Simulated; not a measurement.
# Metal on semiconductor: SiC/WS2/Mg, part 3 of 5

Aim: where the metal's Fermi level sits in the semiconductor's gap in SiC/WS2/Mg, and what the stack passes. The semiconductor is SiC zinc blende(111), undoped, with its far face capped by hydrogen, and the metal is Mg hcp(0001), with WS2 2H layers between them (two layers in the relaxed core). After relaxation the nearest pair at the metal is Mg–S at 2.67 Å, along the normal. The common net has a side of 3.097 Å, which strains the semiconductor by +0.0 %, the layer between by -2.3 % and the metal by -2.9 %, against typed lattice constants near PBE's. The first steps treat the bulk crystals alone.

PBE+D3(BJ) DFT, plane waves, PAW files (the session's first sound run).

So far: Set-up; Layer spacing of the electrode, 6 atoms, electrode SiC zinc blende(111); Layer spacing of the electrode, 2 atoms, electrode Mg hcp(0001); Relaxing the interfaces.

### 4. Relaxing the interfaces (continued)

Relaxation path:

```csv
step,energy less that of the first step (eV),largest force component (eV/Å)
1,0.0000,1.0201
2,-0.1998,0.5064
3,-0.3120,0.3442
4,-0.1869,2.0284
5,-0.3389,0.1318
6,-0.3577,0.0474
7,-0.3707,0.1177
8,-0.3737,0.0562
9,-0.3740,0.0286
```

Relaxation step 4 was tried and not accepted.

The run keeps the 6 symmetry operations that it works with, so distortions that break them were not tested.

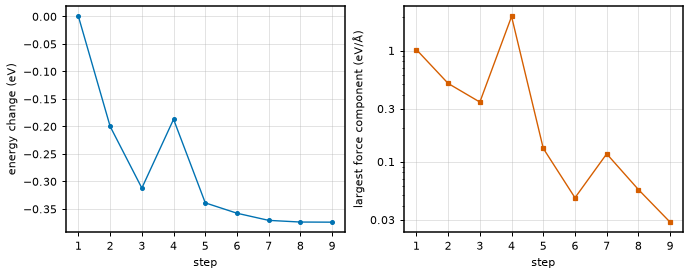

Energy and largest force along the relaxation.

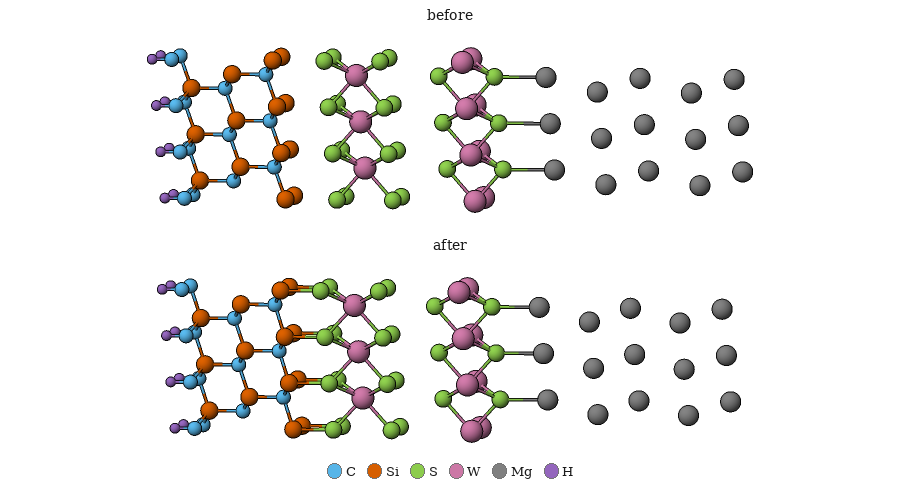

Before and after, at one scale. Bonds to atoms that aren't drawn are left out.

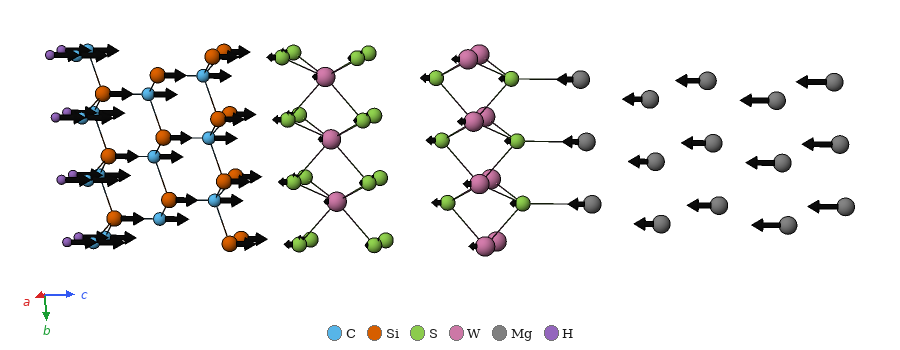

Displacements in the relaxation, exaggerated; the longest in the cell stands for 0.68 Å. Bonds to atoms that aren't drawn are left out. 1×3×1 cells are drawn. Some periodic images of atoms are drawn too.

The atoms that moved most (Å):

```csv
atom,dx,dy,dz,length
Mg17,0.000,0.000,-0.677,0.677
Mg16,0.000,0.000,-0.644,0.644
C1,0.000,0.000,0.573,0.573
H18,0.000,0.000,0.567,0.567
Mg15,0.000,0.000,-0.544,0.544
Si2,0.000,0.000,0.531,0.531
C3,0.000,0.000,0.524,0.524
C5,0.000,0.000,0.512,0.512
```

Numbers from this step:

* free energy: -36683.0147 eV
* Fermi energy: 6.150 eV

The largest force component on a free atom ends at 0.029 eV/Å. At one or more of this run's solves the program warned of density in the dipole ramp over its bound, where dipole, forces and levels can be off.

### 5. T(E) from the semiconductor into the metal, atomic planes in the barrier 6, gap between the electrodes 14.32 Å

This step: PBE DFT, plane waves, PAW files; ballistic transmission by layer matching between semi-infinite leads.

System of this step: SiC/WS2/Mg. The cell holds 39 atoms: 10 C, 10 Si, 4 S, 2 W, 12 Mg and 1 H. Cell: a = 3.097 Å, b = 3.097 Å, c = 94.630 Å, α = 90.0°, β = 90.0°, γ = 120.0°. Regions: left electrode, 20 atoms (10 C and 10 Si); barrier, 6 atoms (4 S and 2 W); right electrode, 12 atoms (12 Mg). Vacuum lies along c.

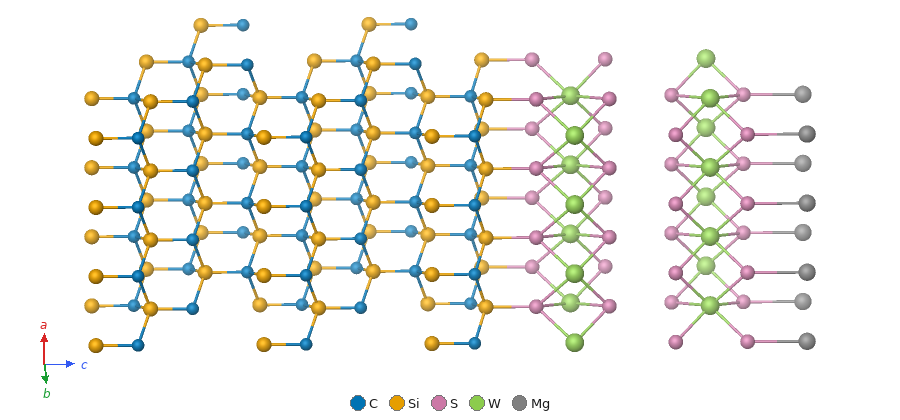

The cell of this step (carbon blue, silicon orange, sulfur pink, tungsten green, magnesium grey, hydrogen purple). Drawn is a stretch of 32 Å of the 67 Å that the atoms span along c, seen along the normal of the ac plane, with neighbouring cells across it.

The semiconductor is one lead and the metal the other. The lead's open channels mark its band edges against the Fermi level.

Input file input.yaml:

```yaml
crystal:
  lattice:
    - [3.097, 0.0, 0.0]
    - [-1.5485, 2.6820806755, 0.0]
    - [0.0, 0.0, 94.6301455856]
  atoms:
    - { symbol: C, position: [0.66666667, 0.33333333, 0.1595686016] }
    - { symbol: Si, position: [0.0, 0.0, 0.1661482008] }
    - { symbol: C, position: [0.0, 0.0, 0.1860649813] }
    - { symbol: Si, position: [0.33333333, 0.66666667, 0.1926445805] }
    - { symbol: C, position: [0.33333333, 0.66666667, 0.212561361] }
    - { symbol: Si, position: [0.66666667, 0.33333333, 0.2191409602] }
    - { symbol: C, position: [0.66666667, 0.33333333, 0.2390577407] }
    - { symbol: Si, position: [0.0, 0.0, 0.2456373399] }
    - { symbol: C, position: [0.0, 0.0, 0.2655541203] }
    - { symbol: Si, position: [0.33333333, 0.66666667, 0.2721337195] }
    - { symbol: C, position: [0.33333333, 0.66666667, 0.2920505] }
    - { symbol: Si, position: [0.66666667, 0.33333333, 0.2986300992] }
    - { symbol: C, position: [0.66666667, 0.33333333, 0.3185468797] }
    - { symbol: Si, position: [0.0, 0.0, 0.3251264789] }
    - { symbol: C, position: [0.0, 0.0, 0.3450432594] }
    - { symbol: Si, position: [0.33333333, 0.66666667, 0.3516228586] }
    - { symbol: C, position: [0.33333333, 0.66666667, 0.3715396391] }
    - { symbol: Si, position: [0.66666667, 0.33333333, 0.3781192383] }
    - { symbol: C, position: [0.66666667, 0.33333333, 0.3983439219] }
    - { symbol: Si, position: [0.0, 0.0, 0.4042754402] }
    - { symbol: S, position: [0.0, 0.0, 0.42811087] }
    - { symbol: W, position: [0.66666667, 0.33333333, 0.4456316981] }
    - { symbol: S, position: [0.0, 0.0, 0.4626698606] }
    - { symbol: S, position: [0.66666667, 0.33333333, 0.4934527464] }
    - { symbol: W, position: [0.0, 0.0, 0.5103722195] }
    - { symbol: S, position: [0.66666667, 0.33333333, 0.5274046236] }
    - { symbol: Mg, position: [0.66666667, 0.33333333, 0.5555724033] }
    - { symbol: Mg, position: [0.33333333, 0.66666667, 0.5828669366] }
    - { symbol: Mg, position: [0.66666667, 0.33333333, 0.6098264061] }
    - { symbol: Mg, position: [0.33333333, 0.66666667, 0.6367407611] }
    - { symbol: Mg, position: [0.66666667, 0.33333333, 0.6636551161] }
    - { symbol: Mg, position: [0.33333333, 0.66666667, 0.6905694711] }
    - { symbol: Mg, position: [0.66666667, 0.33333333, 0.7174838261] }
    - { symbol: Mg, position: [0.33333333, 0.66666667, 0.7443981811] }
    - { symbol: Mg, position: [0.66666667, 0.33333333, 0.7713125361] }
    - { symbol: Mg, position: [0.33333333, 0.66666667, 0.7982268911] }
    - { symbol: Mg, position: [0.66666667, 0.33333333, 0.8251412462] }
    - { symbol: Mg, position: [0.33333333, 0.66666667, 0.8520556012] }
    - { symbol: H, position: [0.66666667, 0.33333333, 0.1479443988] }
kpoints:
  mp_grid: { grid: [12, 12, 1] }
scf:
  occupations: { method: fermi_dirac, width: 0.1 }
  max_iter: 150
hamiltonian:
  xc: pbe
efield:
  axis: 3
  dipole_correction: true
output:
  transmission:
    kmesh: [18, 18]
    e_range: [-2.5, 2.5]
    de: 0.05
    leads: [[8, 10], [32, 34]]
  dos: { projected: true, e_range: [-6, 5], de: 0.05 }
  write_potential: true
  write_density: true
  volumetric_format: npy
  elf: true
```

Command:

```
dft run input.yaml --threads 4 --pin off --max-ram 12288MiB --backend cpu --events-out ev --progress --plain --runs-dir out
```

Numbers of over 12 decimals in the logs are rounded to 6 here.

The log of the run:

```text
[...]
Crystal: 39 atoms, lattice volume = 786.036 Å³
Basis set: ecut = 420 eV, 15269 PW (Γ)
Bands: 166, of which v1, the nominal top of the filled ones, is band 127 counted from 1 (126 counted from 0)
Symmetry: 6 space group operations
[...]
k-points: 19 of 144 (time reversal used)
[...]
SCF iter   1: F=—  HF=-56353.995152 eV  |F-HF|=—  |Δ(HF+E_count)|=         —  Δρ=3.81e-3  dr2=2.47e1  ethr=1.77e-3  p=-0.087 e·Å  D=-2.01e-2 V/Å  ΔV_dip=1.90 eV  dr2_dipole=6.51e0  V_vac-E_F(+/−)=3.78/1.88 eV  ⟨swp⟩=11.8  Hψ=18859  notcnv=0  defer=136
[...]
SCF iter  14: F=-56353.832831 eV  HF=-56353.832831 eV  |F-HF|=6.41e-8  |Δ(HF+E_count)|=   6.85e-9  Δρ=9.24e-7  dr2=6.70e-8  ethr=3.95e-11  p=-0.038 e·Å  D=-8.84e-3 V/Å  ΔV_dip=0.84 eV  dr2_dipole=4.07e-9  V_vac-E_F(+/−)=3.74/2.91 eV  ⟨swp⟩=21.1  Hψ=12812  notcnv=0
SCF 1 converged in 14 iterations: F = -56353.832831 eV  dr2 = 6.70e-8
[...]
transmission: 258 of 2553 steps passed
transmission: 514 of 2553 steps passed
[...]
transmission: 2553 of 2553 steps passed
WARN: The output density's exchange-correlation potential varies sharply where the density is thin. Do not read a vacuum level from v_tot or v_xc, or from such a field of the output density. On a cell that repeats whose density bears no net charge and no dipole along the vacuum's axis use v_es (v_loc + v_h of the components); under efield.dipole_correction with no amplitude use v_es + v_field, which holds any externa [...]
SCF converged after 14 iterations
Free energy (F): -56353.832831 eV
[...]
Internal energy: -56353.549489 eV  (E = F + TS)
E sigma→0 (E₀):  -56353.691160 eV
Entropy (-TS):   -0.283342 eV (-7.265 meV/atom)
Fermi energy:    5.777546 eV
Dipole field:    D = -0.008796 V/Å  (p = -0.038208 e·Å, saw-weighted, corrected)
Work function:   Φ+ = 3.7401 eV   Φ− = 2.9078 eV
[...]
--- Band table (eV; the first three rows and the last of 19) ---
  k-point 0: bands = [... 123 lower, 4.3691, 4.4958, 4.4958, 4.7461, 5.5796, 6.5020, 6.5739, 6.5739, ... 35 higher]
  k-point 1: bands = [... 123 lower, 4.2518, 4.3251, 4.4243, 4.8129, 5.6781, 6.3567, 6.5616, 6.5920, ... 35 higher]
  k-point 2: bands = [... 123 lower, 4.0330, 4.2123, 4.4228, 5.0506, 5.8949, 5.9654, 6.5451, 6.5665, ... 35 higher]
  k-point 18: bands = [... 123 lower, 5.6724, 5.7259, 5.7434, 5.9097, 5.9280, 5.9659, 5.9781, 6.0522, ... 35 higher]
--- Transmission ---
  basis      : 73 plane waves across, 69 finite elements along
  points     : 37, standing for a mesh of 18 x 18
  energies   : 101 from -2.500000 to 2.500000 eV about the Fermi level, 0.050000 eV apart; the leads are filled to 0.000000 eV, and channels, transmission and decay are at 0.000000 eV
  crystal 0  : C1Si1, at the sites [8, 10], period 2.5074 Å, over 22.57 Å; its Hamiltonian steps by up to 41.8 meV: too much for a lead, lay more layers or, if its atoms are ordered, name the step of that order
    offset         : up to 0.0000 Å between an atom of the period and one for which it stands
    channels       : 0.000000e0 a spin
    conductance    : none, the energies end too early or step too widely for 300 K: set another output.transmission.e_range or a lower de, or, where they end at an eighth of basis.ecutwfc, a higher one
    slowest decay  : 0.0385 /Å at (0.5000, 0.0000)
  crystal 1  : Mg2, at the sites [32, 34], period 5.0938 Å, over 28.02 Å; its Hamiltonian steps by up to 6.3 meV
[...]
channels       : 7.438272e-1 a spin
[...]
slowest decay  : 0.0127 /Å at (0.3333, 0.2778)
  junction   : crystal 0 to crystal 1, 26.38 to 63.38 Å
    transmission   : 0.000000e0 a spin
[...]
```

It took 2 min on 4 threads of Intel Xeon 6975P-C (Granite Rapids), shared host; peak memory 4.4 GiB.

This step gave:

```
free energy                                         : -56353.8328 eV
Fermi energy                                        : 5.778 eV
level to which the leads are filled                 : 0 eV from the Fermi level
transmission at the Fermi level (a spin, zone mean) : 0
channels of the lower lead                          : 0
channels of the upper lead                          : 0.7438
potential step in the lower lead                    : 41.8 meV
potential step in the upper lead                    : 6.3 meV
work function, upper face                           : 3.740 eV
work function, lower face                           : 2.908 eV
dipole moment                                       : -0.03821 e·Å
dipole field                                        : -0.008796 V/Å
```

One spin. Table of transmission, zone mean by energy, zero at the Fermi level:

```csv
energy (eV),"transmission, zone mean"
-2.5000,0.111
-2.2500,0.00879
-2.0000,0.00143
-1.7500,4.9e-4
-1.5000,9.3e-8
-1.2500,0
-1.0000,0
-0.7500,0
-0.5000,0
-0.2500,0
0.0000,0
0.2500,1.8e-5
0.5000,1.5e-4
0.7500,5.5e-4
1.0000,0.00164
1.2500,0.0183
1.5000,0.0821
1.7000,0.162
1.7500,0.156
2.0000,0.0824
2.2000,0.176
2.2500,0.125
2.3000,0.171
2.5000,0.213
```

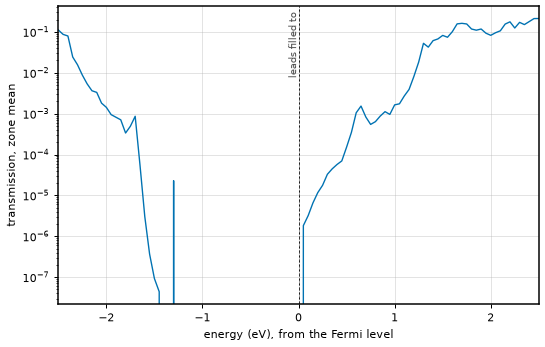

Transmission, zone mean, plotted against energy.

One spin. Table of open channels, zone mean by energy, zero at the Fermi level:

```
energy (eV)  lower lead  upper lead
    -2.5000        1.28       0.836
    -2.2500       0.917       0.910
    -2.0000       0.620       0.948
    -1.7500       0.380       0.944
    -1.5000       0.157           1
    -1.2500           0       0.985
    -1.0000           0       0.929
    -0.7500           0       0.929
    -0.5000           0       0.781
    -0.2500           0       0.855
     0.0000           0       0.744
     0.2500      0.0648       0.954
     0.5000       0.120       0.954
     0.7500       0.139        1.31
     1.0000       0.213        1.25
     1.2500       0.306        1.32
     1.5000       0.343        1.29
     1.7500       0.472        1.23
     2.0000       0.528        1.23
     2.2500       0.602        1.37
     2.5000        0.75        1.47
```

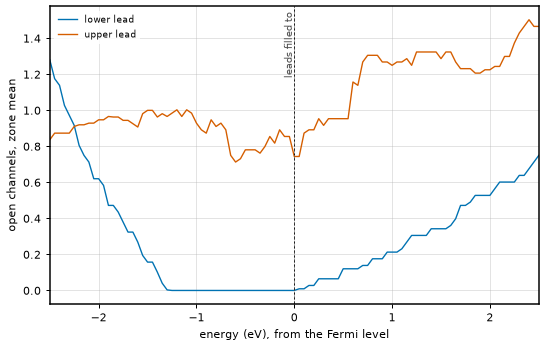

Open channels, zone mean, plotted against energy.

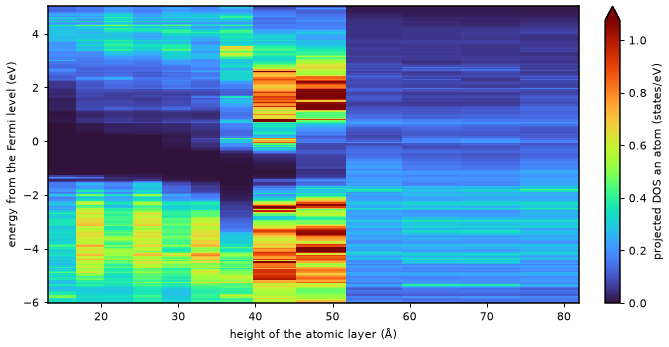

Projected DOS an atom over height of the atomic layer and energy from the Fermi level. Layers: H C Si C Si C Si C Si C Si C Si C Si C Si C Si C Si S W S S W S Mg Mg Mg Mg Mg Mg Mg Mg Mg Mg Mg Mg; projections on atoms miss part of the total, and the computed bands can run out at the top of the range; a column is the mean of 3 neighbouring layers, the last of those left over.

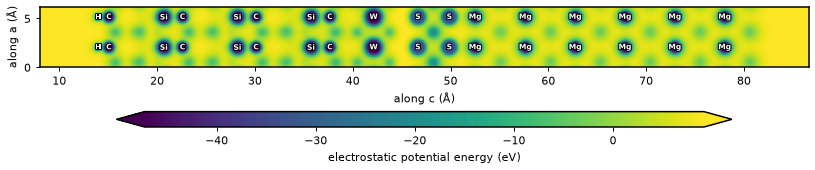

Electrostatic potential energy in the ca plane at fractional y = 0.333, with atoms of C and Si and W and S and Mg and H within 0.2 Å of it. With pseudopotentials it is smooth inside the atoms' cores, unlike the true potential. The far vacuum is left out of the map.

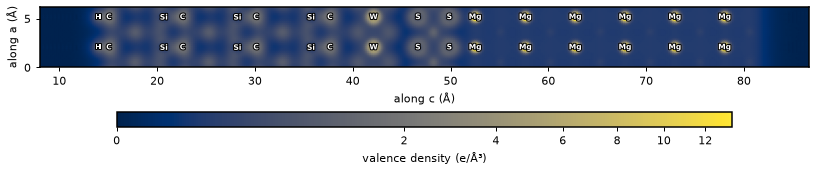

Valence density in the ca plane at fractional y = 0.333, with atoms of C and Si and W and S and Mg and H within 0.2 Å of it. It is the smooth field of the valence electrons, not physical close to the nuclei. The colour scale is stretched toward low values. The far vacuum is left out of the map.

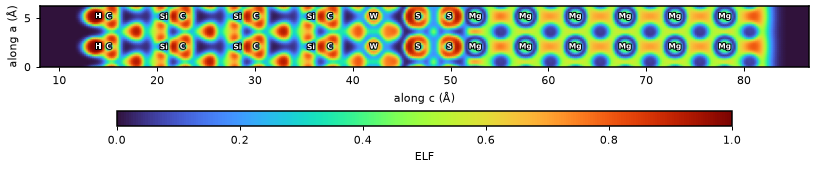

ELF in the ca plane at fractional y = 0.333, with atoms of C and Si and W and S and Mg and H within 0.2 Å of it. It is the smooth field of the valence electrons, not physical close to the nuclei. The far vacuum is left out of the map.

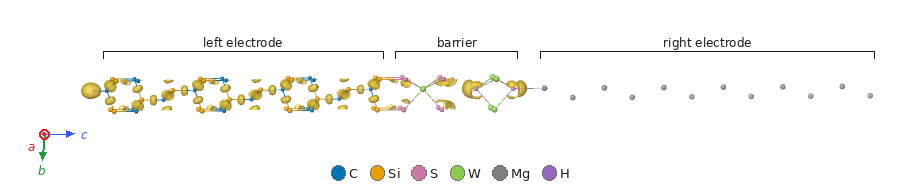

Surface of ELF = 0.85. Bonds to atoms that aren't drawn are left out. H lies hidden behind other atoms in this view.

The semiconductor's channels close between -1.30 and +0.05 eV. In the worse lead the potential repeats within 42 meV, which the program flags as too much for a lead, so a field runs through the lead, as a polar stacking gives, or the lead is short.

(Part 3 of 5 ends here.)

[Logs are printed without paths, hosts, clocks, repeated set-up lines and the standing remarks that a program may print on its own settings, such as how far it seeks lower states.]

[Hosts, paths, dates, database ids (printed as entryN), source tags and the programs' standing remarks are cut or masked in the printed files.]
